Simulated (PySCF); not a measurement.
## SiF$_{2}$: geometry relaxation

SiF$_{2}$, computed with RKS PBE0-D4/def2-TZVP, density fitting (PySCF 2.14.0).

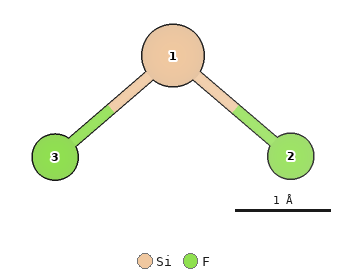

*The starting structure (ball-and-stick view, seen on its broad side; atoms are numbered from 1 in the order of the input).*

Summary:

```json
{"quantity": "outcome", "value": "converged"}
{"quantity": "total energy", "value": "−13308.0353 eV"}
{"quantity": "largest force (length of the vector) at the end", "value": "0.004 eV/Å"}
{"quantity": "hardware", "value": "4 threads of Intel Xeon, 15 GiB of memory available, shared host"}
{"quantity": "wall time", "value": "11 s (CPU time 36 s)"}
{"quantity": "peak memory", "value": "0.95 GiB"}
```

Input file:
```python
import json, numpy as np
from pyscf import gto, scf, dft, mp, cc
EV, BOHR = 27.211386245988, 0.529177210903
mol = gto.M(atom="""
Si -1.405813 -0.081206 -0.008401
F -1.047450 -0.513826 1.532188
F -1.207587 1.541037 0.126774
""", basis="def2-tzvp", charge=0, spin=0, max_memory=7225, verbose=0)
def mean_field(mol, dm=None):
    mf = dft.RKS(mol, xc="pbe0").density_fit()
    mf.conv_tol = 1e-9; mf.grids.level = 4
    mf.kernel(dm0=dm)
    if not mf.converged: mf = mf.newton().run(mf.mo_coeff, mf.mo_occ)
    assert mf.converged
    return mf
def d4(mol):
    from pyscf.dispersion.dftd4 import DFTD4Dispersion
    real = gto.M(atom=[(mol.atom_pure_symbol(i), mol.atom_coord(i)) for i in range(3)], unit='B', charge=mol.charge, spin=None, basis='def2-svp', verbose=0)
    r = DFTD4Dispersion(real, xc="pbe0", atm=True).get_dispersion(grad=True); return r["energy"], r["gradient"]
def energy_and_gradient(mol, dm=None):
    mf = mean_field(mol, dm); e, g = d4(mol)
    return mf, (mf.e_tot + e) * EV, (mf.nuc_grad_method().kernel()[:3] + g) * EV / BOHR
out = {}
# rational-function steps on a BFGS-updated Hessian; the first Hessian (eV/A^2) comes from GFN2-xTB
H = np.load("h0.npy"); x = mol.atom_coords(unit="A").ravel(); dm = old = None; trust = 0.2; steps = []
for it in range(90):
    mol.set_geom_(x.reshape(-1, 3), unit="A"); mf, e, g = energy_and_gradient(mol, dm); g = g.ravel(); dm = mf.make_rdm1()
    print(f"relax step {it + 1}: E = {e:.6f} eV, largest force component {abs(g).max():.4f} eV/A", flush=True); steps.append([e, x.reshape(-1, 3).tolist(), (-g).reshape(-1, 3).tolist()])
    if abs(g).max() < 0.008: out['converged'] = True; break
    if old is not None:
        s, z = x - old[0], g - old[1]
        if s @ z > 1e-8: H = H + np.outer(z, z) / (s @ z) - np.outer(H @ s, H @ s) / (s @ H @ s)
        trust = max(0.03, trust / 2) if e > old[2] + 1e-4 else min(0.35, trust * 1.3)
    w, V = np.linalg.eigh(H); w = np.maximum(abs(w), 0.08); f = V.T @ g; M = np.diag(np.append(w, 0.0)); M[-1, :-1] = M[:-1, -1] = f
    dx = V @ (-f / (w - np.linalg.eigvalsh(M)[0])); big = np.linalg.norm(dx.reshape(-1, 3), axis=1).max(); dx *= min(1, trust / big)
    old = (x, g, e); x = x + dx
out.update(energy=e, forces=steps[-1][2], positions=steps[-1][1], steps=steps)
out['s2'] = mf.spin_square()[0]; out['nelec'] = mol.nelec
print(f"Total energy {out['energy']:.6f} eV, <S^2> {out['s2']:.4f}")
json.dump(out, open("out.json", "w"), default=float)
```

Launch command:
```bash
OMP_NUM_THREADS=4 python run.py
```

Log:
```
relax step 1: E = -13307.989460 eV, largest force component 1.2194 eV/A
relax step 2: E = -13308.031473 eV, largest force component 0.3615 eV/A
relax step 3: E = -13308.035157 eV, largest force component 0.0584 eV/A
relax step 4: E = -13308.035305 eV, largest force component 0.0097 eV/A
relax step 5: E = -13308.035317 eV, largest force component 0.0037 eV/A
```

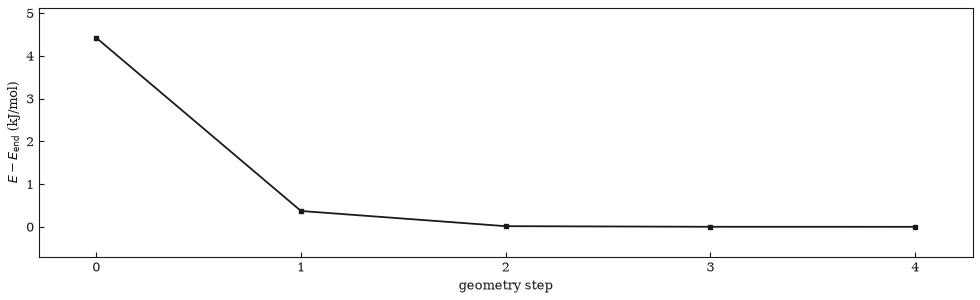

*Progress of the relaxation, step by step (the first geometry is step 0 here and step 1 in the log).*

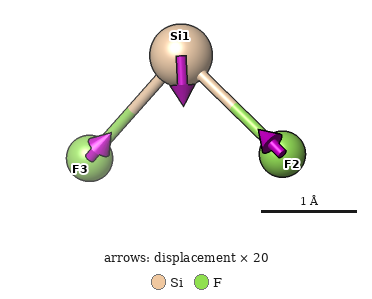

*The starting structure with the displacements as pink arrows, magnified 20 times (ball-and-stick view, seen at a tilt). The two geometries are laid on each other by the best rigid fit.*

The energy falls by 4.42 kJ/mol in 4 geometry steps. The largest force component goes from 1.2 to 0.0037 eV/Å. The atom that moves furthest after the best rigid fit is Si1 (0.028 Å). Largest moves by element: Si 0.028 Å, F 0.021 Å. Among the contacts that change: Si1–F2 1.640 → 1.601 Å. (Atoms are counted from 1 in the order of the input.)

```
Total energy -13308.035317 eV, <S^2> 0.0000
```

Trajectory as extended XYZ (Å, eV, eV/Å), 5 frames, from step=1 to step=5:
```
3
Properties=species:S:1:pos:R:3:forces:R:3 step=1 energy=-13307.98946
Si   -1.4058   -0.0812   -0.0084    0.4052   0.8672   1.2194
F    -1.0474   -0.5138    1.5322   -0.2530   0.2305  -1.0629
F    -1.2076    1.5410    0.1268   -0.1512  -1.0952  -0.1573
3
Properties=species:S:1:pos:R:3:forces:R:3 step=2 energy=-13308.03147
Si   -1.3973   -0.0598    0.0163   -0.1150  -0.2428  -0.3429
F    -1.0471   -0.4976    1.5050    0.0781  -0.1163   0.3360
F    -1.2113    1.5164    0.1250    0.0377   0.3615   0.0066
3
Properties=species:S:1:pos:R:3:forces:R:3 step=3 energy=-13308.03516
Si   -1.4061   -0.0570    0.0195    0.0107   0.0246   0.0286
F    -1.0239   -0.4916    1.5143   -0.0092   0.0364  -0.0459
F    -1.2172    1.5323    0.1095   -0.0014  -0.0584   0.0165
3
Properties=species:S:1:pos:R:3:forces:R:3 step=4 energy=-13308.03530
Si   -1.3993   -0.0490    0.0129    0.0035   0.0097   0.0094
F    -1.0318   -0.4782    1.5114   -0.0007  -0.0051  -0.0028
F    -1.2147    1.5389    0.1105   -0.0024  -0.0020  -0.0075
3
Properties=species:S:1:pos:R:3:forces:R:3 step=5 energy=-13308.03532
Si   -1.3974   -0.0411    0.0113   -0.0009   0.0005  -0.0034
F    -1.0261   -0.4661    1.5098    0.0013  -0.0010   0.0037
F    -1.2181    1.5476    0.1032   -0.0003   0.0029  -0.0015
```
